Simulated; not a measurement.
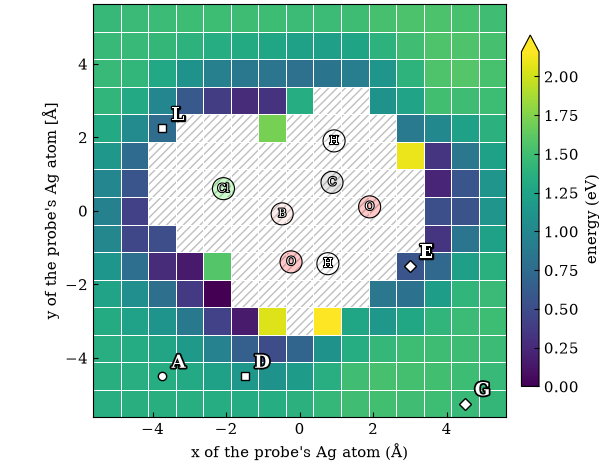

CH₂BClO₂ (SMILES O=CB(O)Cl) with the probe Ag+. The probe is moved over the molecule's main plane. First axis: x of the probe's Ag atom. Second axis: y of the probe's Ag atom. Nothing is relaxed (molecule and probe rigid). Grid: 15 × 15 points. At 59 points there is no value (left out of the scan, as a rule where atoms come close). Energies: eV, counted from the lowest grid point. Energies and slopes of some neighbouring points disagree (a jump in structure or state, or too coarse a mesh). Theory: RKS SPW92 (LDA)/def2-SVP.

Drawn: one coloured cell a grid point, labelled circles for the molecule's atoms, projected on the plane, one colour for all values above the top of the scale, hatched blanks where no value was computed, lettered points.

**Is G the lowest point of the computed grid?**

No. G lies 1.46 eV above the lowest grid point, which is at x of the probe's Ag atom = −2.25 Å, y of the probe's Ag atom = −2.25 Å [nearest 1 O at 2.19 Å].

**Rank the lettered points by energy, lowest first.**

E (0.57 eV), L (0.76 eV), D (1.14 eV), A (1.34 eV), G (1.46 eV).

Run time: the run behind this (8 atoms in its input) took 9.6 min on one thread of AMD EPYC 7B13 (Zen 3). Command: `dft run input.yaml --threads 1 --pin off --max-ram 2560MiB --backend cpu --events-out ev --progress --plain --runs-dir out`. The host was shared, so the time is rough. The program was a development build.
